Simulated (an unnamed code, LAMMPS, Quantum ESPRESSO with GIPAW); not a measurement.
# From local structure to NMR parameters in Al8Ba3O15

The model is an aluminate glass of 26 atoms, Al8Ba3O15, relaxed by DFT.

```
Al Ba O
1.0
     6.86625   -0.20359    0.05217
    -0.20359    7.75554   -0.04764
     0.05217   -0.04764    7.24808
Al Ba O
8 3 15
Direct
  0.63037 0.93011 0.70961
  0.34140 0.46853 0.07604
  0.01619 0.57330 0.29688
  0.31308 0.88218 0.47257
  0.99634 0.18135 0.50672
  0.33481 0.23156 0.75759
  0.63868 0.76844 0.12758
  0.39163 0.55261 0.52548
  0.83632 0.51600 0.76756
  0.58545 0.20190 0.29068
  0.11674 0.94007 0.04993
  0.49120 0.38543 0.64936
  0.44814 0.87274 0.25150
  0.53371 0.74062 0.58938
  0.38611 0.01385 0.68972
  0.77643 0.06666 0.56909
  0.92385 0.36753 0.37939
  0.72501 0.90329 0.93334
  0.15873 0.04573 0.39186
  0.16591 0.67446 0.49773
  0.35245 0.24924 0.99829
  0.36569 0.44855 0.31453
  0.55831 0.57934 0.00696
  0.09196 0.27063 0.71280
  0.84817 0.73195 0.25441
  0.11930 0.57202 0.06282
```

Atoms are numbered through the whole cell, in this order.

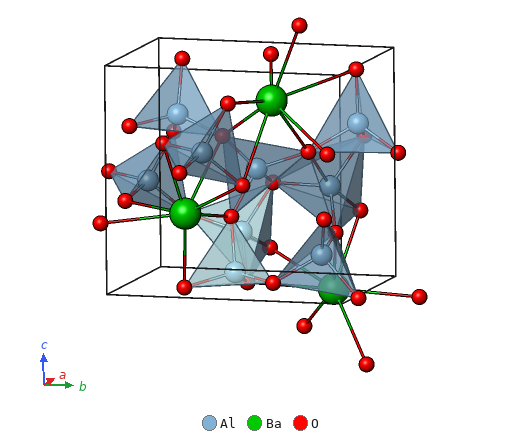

The relaxed model (aluminium light blue, barium green, oxygen red). Some periodic images of atoms are drawn too.

```csv
atom,surroundings,further,mean bond (Å),bridge angle (°)
Al1,Al[4],next 5 Al (an anion bridges three) (a shared edge),1.790,143
Al2,Al[4],next 4 Al,1.764,121
Al3,Al[4],next 5 Al (an anion bridges three),1.829,130
Al4,Al[5],next 6 Al (an anion bridges three) (a shared edge),1.910,139
Al5,Al[4],next 4 Al,1.778,136
Al6,Al[4],next 5 Al (an anion bridges three),1.763,116
Al7,Al[4],next 4 Al,1.789,134
Al8,Al[4],next 5 Al (an anion bridges three) (a shared edge),1.783,133
```

Q: Estimate the NMR parameters of these atoms (PBE; GIPAW shieldings, PAW field gradients).

Shifts follow from reference lines fitted to measured solids with this functional and these files. 27Al: δ = (560.1 − σ) / 0.902, zero at aqueous Al3+, fitted to 7 measured sites in Al2O3, Al2PO4(OH)3, Al2SiO5, AlOOH, AlPO4 and Na2Al2B2O7, with a scatter of 4.0 ppm (standard error over the points kept). Those crystals were relaxed in atoms and cell by the unnamed code on the PAW set used for this model (soft_1). The σ that goes into the line is σ_iso plus the shape term of a spherical sample, 8.3 ppm here. Of the shifts, some of 27Al (fitted from 12.6 to 70.3 ppm) lie beyond the fitted range, where the error can exceed the scatter.

σ_iso holds no macroscopic shape term. C_Q is for 27Al.

```csv
atom,σ_iso (ppm),span (ppm),δ_iso (ppm),C_Q (MHz),η_Q
Al1,487.0,72.2,71.8,10.01,0.28
Al2,472.2,46.2,88.1,-5.77,0.60
Al3,490.7,48.9,67.7,-8.52,0.84
Al4,502.8,55.1,54.2,-5.02,0.59
Al5,479.6,26.9,79.9,4.09,0.82
Al6,471.1,20.9,89.3,3.25,0.84
Al7,481.3,37.0,78.0,6.04,0.21
Al8,480.7,39.8,78.7,17.26,0.16
```

Higher coordination shields Al: the mean shift drops by 25 ppm for each further neighbour, judged on single atoms in some classes. Over the 7 sites of class Al[4], δ_iso falls with the mean bond length, by 3.3 ppm for each 0.01 Å (correlation -0.92; few points, so a rough guide). A cell this small, quenched at 20 K/ps, samples local units but gives no reliable shares of them. Strain and the lack of motion tend to raise the couplings of tetrahedral and modifier sites above measured ones. In tests on four oxide crystals this set-up gave field gradients 4 to 9 % above those of a second PAW code at oxygen, and 6 % below at Al in corundum. Spin-orbit coupling is missing, which matters for the heavy atoms and their light neighbours. The k mesh (2×2×2, shifted) is coarse and was not converged for this cell. The reference line of 27Al has a scatter of 4.0 ppm.

Measured cost of this study's runs, whether or not they are used above (PBE, Ba3Al8O15, 26 atoms, k-mesh 2×2×2), on shared hosts:

| program | run | cutoff | hardware | wall time |
| --- | --- | --- | --- | --- |
| unnamed code | SCF and fields at the nuclei | 420 eV | 4 threads of Arm Neoverse V2 | 7.8 s |

Each time is that of one step. Some steps read the files of earlier runs, which need not all be listed here.

[Logs are printed without paths, hosts, clocks, repeated set-up lines and the standing remarks that a program may print on its own settings, such as how far it seeks lower states.]

[Hosts, paths, dates, database ids (printed as entryN), source tags and the programs' standing remarks are cut or masked in the printed files.]

[Where a shifted k mesh is named, it is that of the shielding runs; field gradients and relaxations by the unnamed code can have run on the unshifted mesh.]

[This study's Quantum ESPRESSO runs used a patched development version (8.0dev).]
